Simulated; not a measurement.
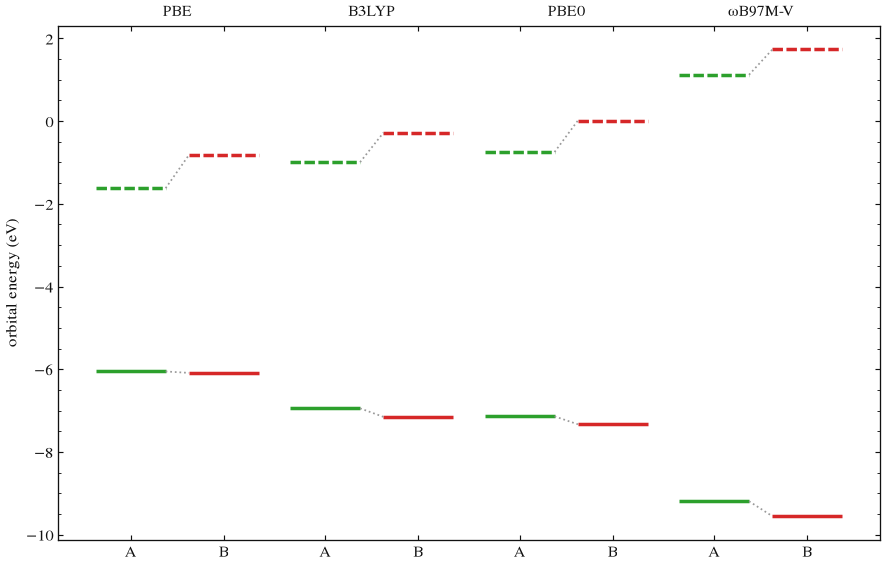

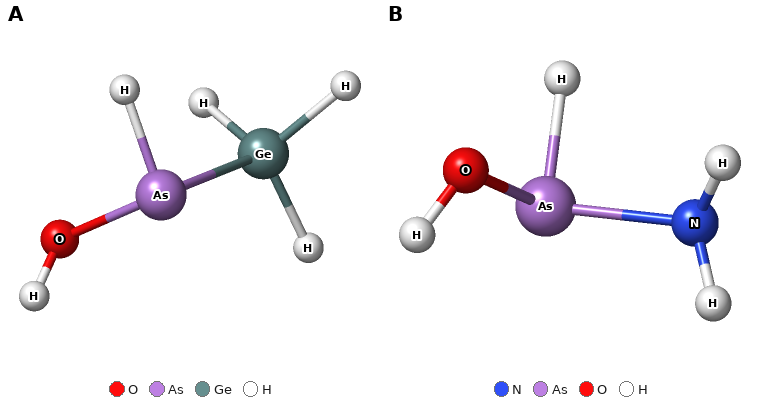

One change: A, GeAsH₅O (SMILES O[AsH][GeH3]), becomes B, AsNH₄O (SMILES N[AsH]O). GeH₃ on As is replaced by NH₂. HOMO (solid) and LUMO (dashed) computed in def2-TZVPP at PBE0-D4/def2-TZVP geometries, both minima by their frequencies, gas phase. Empty levels above zero depend strongly on the basis.

What does the change do to HOMO and LUMO?

PBE: the HOMO falls by 0.04 eV, the LUMO rises by 0.80 eV, and the separation goes from 4.43 to 5.27 eV. B3LYP: the HOMO falls by 0.21 eV, the LUMO rises by 0.71 eV, and the separation goes from 5.95 to 6.87 eV. PBE0: the HOMO falls by 0.19 eV, the LUMO rises by 0.76 eV, and the separation goes from 6.39 to 7.35 eV. ωB97M-V: the HOMO falls by 0.36 eV, the LUMO rises by 0.61 eV, and the separation goes from 10.32 to 11.29 eV.

Do the functionals agree on the effect?

They agree on the direction for both levels; the HOMO shift lies between −0.36 and −0.04 eV and the LUMO shift between 0.61 and 0.80 eV, while the separations themselves differ by up to 6.0 eV between functionals.
